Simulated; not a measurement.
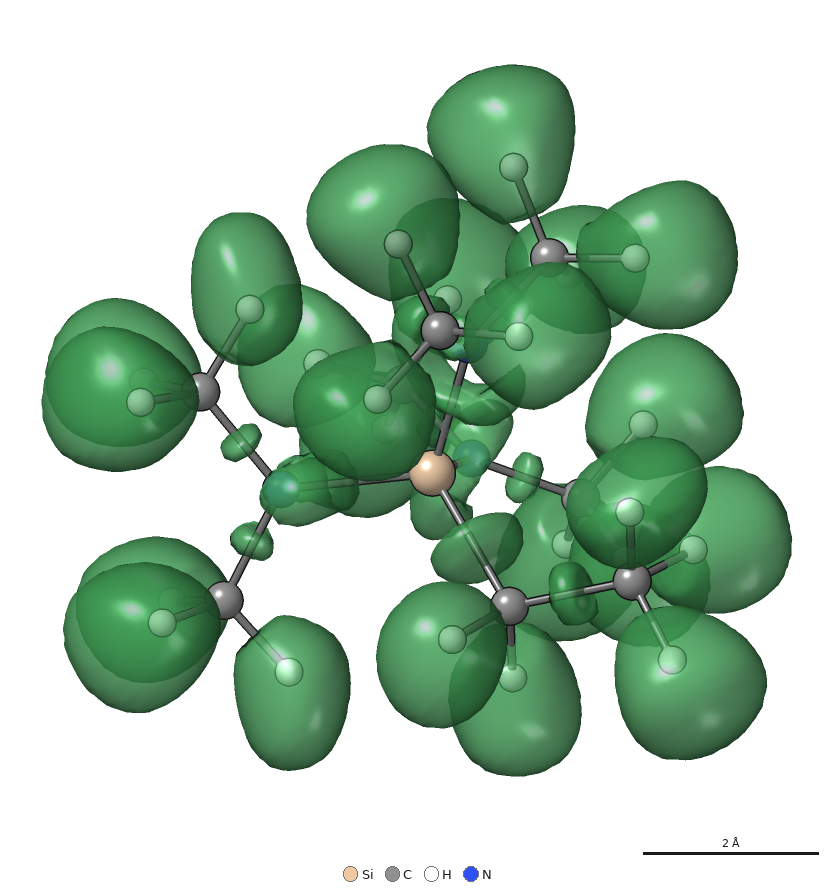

The picture shows: C$_{8}$H$_{23}$N$_{3}$Si (SiEt(NMe2)3). Isosurface of the electron localisation function at 0.85 (green), seen from one side. Only the valence region is drawn (cores and ρ < 0.01 e/Å³ removed).

Geometry: PBE-D4/def2-SVP; not at a stationary point (largest force 0.6 eV/Å).

These are results of RKS PBE0-D4/def2-TZVP, not measurements.

Input file:

```
crystal:
  periodic: [false, false, false]
  atoms:
    - {symbol: Si, position_ang: [-0.152207, 0.097871, 0.205335]}
    - {symbol: C, position_ang: [-0.072226, 0.090611, 2.106330]}
    - {symbol: C, position_ang: [1.133687, -0.668193, 2.683788]}
    - {symbol: H, position_ang: [-1.023429, -0.302982, 2.528183]}
    - {symbol: H, position_ang: [-0.026169, 1.156206, 2.421979]}
    - {symbol: H, position_ang: [1.169282, -0.608547, 3.791831]}
    - {symbol: H, position_ang: [1.119306, -1.745750, 2.416471]}
    - {symbol: H, position_ang: [2.090918, -0.260934, 2.298400]}
    - {symbol: N, position_ang: [1.450065, 0.128155, -0.520758]}
    - {symbol: C, position_ang: [2.347362, 1.242467, -0.296691]}
    - {symbol: C, position_ang: [2.079194, -1.032819, -1.109548]}
    - {symbol: H, position_ang: [3.193490, 0.984793, 0.390058]}
    - {symbol: H, position_ang: [1.798355, 2.096810, 0.149651]}
    - {symbol: H, position_ang: [2.807161, 1.604333, -1.249054]}
    - {symbol: H, position_ang: [1.337600, -1.844778, -1.242968]}
    - {symbol: H, position_ang: [2.515365, -0.802587, -2.113000]}
    - {symbol: H, position_ang: [2.914213, -1.436791, -0.481951]}
    - {symbol: N, position_ang: [-0.928801, 1.576339, -0.333346]}
    - {symbol: C, position_ang: [-2.094433, 2.099485, 0.347521]}
    - {symbol: C, position_ang: [-0.672648, 2.199739, -1.614435]}
    - {symbol: H, position_ang: [-2.001453, 3.195710, 0.541779]}
    - {symbol: H, position_ang: [-2.240374, 1.601607, 1.327034]}
    - {symbol: H, position_ang: [-3.035908, 1.954241, -0.239486]}
    - {symbol: H, position_ang: [0.203863, 1.726041, -2.098171]}
    - {symbol: H, position_ang: [-1.541040, 2.110627, -2.315418]}
    - {symbol: H, position_ang: [-0.460216, 3.291696, -1.507806]}
    - {symbol: N, position_ang: [-1.014504, -1.332988, -0.336345]}
    - {symbol: C, position_ang: [-1.066837, -2.586710, 0.382729]}
    - {symbol: C, position_ang: [-1.526548, -1.410130, -1.689277]}
    - {symbol: H, position_ang: [-2.104545, -2.999446, 0.401387]}
    - {symbol: H, position_ang: [-0.746280, -2.456991, 1.434750]}
    - {symbol: H, position_ang: [-0.415615, -3.379623, -0.067563]}
    - {symbol: H, position_ang: [-1.543241, -0.405383, -2.156168]}
    - {symbol: H, position_ang: [-0.921235, -2.080177, -2.351948]}
    - {symbol: H, position_ang: [-2.572139, -1.801893, -1.703303]}
basis:
  gaussian: {orbitals: def2-TZVP, fitting: {mean_field: def2-universal-jkfit}, initial_orbitals: start.molden}
hamiltonian: {xc: pbe0, dispersion: d4}
scf: {omitted_lower_state_checks: [starts]}
output: {forces: true, orbitals: {seedname: orbitals}}
```

Run with:

```sh
dft run in.yaml --threads 2 --pin off --events-out ev --progress --plain --max-ram 22528MiB --backend cuda --devices 0, --max-vram 18GiB
```

Question: What do the ELF domains correspond to?

Answer: At this value the surface marks out one region between bonded C–C atoms (shared pairs), six regions between bonded C–N atoms (shared pairs), one region between bonded C–Si atoms (shared pairs), three regions between bonded N–Si atoms (shared pairs) and 23 regions around hydrogen nuclei.

Values along some short contacts:
C–N (1.45 Å): the ELF peaks at about 0.90 between the atoms (a shared electron pair). C–C (1.54 Å): the ELF peaks at about 0.95 between the atoms: a shared electron pair.

The PBE0-D4/def2-TZVP single point behind this (35 atoms in its input) took 4.6 s of wall time on one NVIDIA H100 GPU, with 2 threads of AMD EPYC 7R13. The host and GPU were shared, and the program was a development build.
